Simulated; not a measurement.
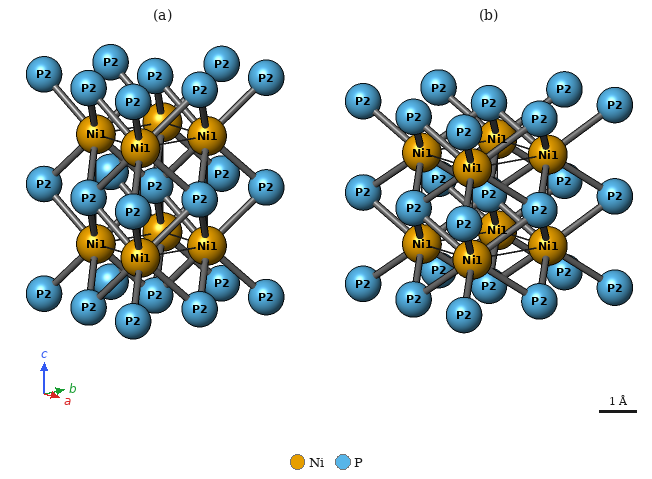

The structure of solid NiP (a generated structure, set up in P-6m2) (coarse preliminary run) before (left) and after (right) a relaxation, at one scale.

The picture is a ball-and-stick view of the cell of the calculation, seen slightly off an axis.

Method: DFT PBE, scalar-relativistic, plane waves, PAW. Settings: plane-wave cutoff 420 eV; k-point mesh 6 × 6 × 6; occupations gaussian; smearing width 0.1 eV; collinear spin; cell and atoms relaxed; force threshold 0.04 eV/Å; at most 70 steps.

Question: What changed between the two?

Answer: After 6 accepted moves (8 points after the start) the energy has fallen by 0.354 eV per cell of the calculation. All forces vanish by symmetry, so only the cell relaxes. Pressure: 9.94 GPa at the start and 0.13 GPa at the end. At 2 points the geometry stayed and the basis and grid were re-selected for the new cell (energy shift of 17.3 meV per cell of the calculation at most each time). The atoms keep their places relative to the cell (all moves are under 0.005 Å). The volume changes by +6.8 %, with a = b 3.051 → 3.457 Å (+13.3 %), c 3.021 → 2.514 Å (−16.8 %). Some distances before and after: P2–P2 3.021 → 2.514 Å, Ni1–P2 2.320 → 2.359 Å. Among the angles between lasting bonds that change: Ni1–P2–Ni1 81.2° → 64.4°, P2–Ni1–P2 81.2° → 64.4°, Ni1–P2–Ni1 82.2° → 94.2°. The space group stays P-6m2 (No. 187). The program noted that the starting moments weren't kept.

Time and hardware: the PBE cell relaxation behind this (2 atoms in its input) took 41 s (wall time) on one thread of Arm Neoverse V1, with a peak memory of 0.25 GiB. Command: `dft run input.yaml --threads 1 --pin off --max-ram 2560MiB --backend cpu --events-out ev --progress --plain --runs-dir out`. The host was shared, so the time is rough. The program was a development build.
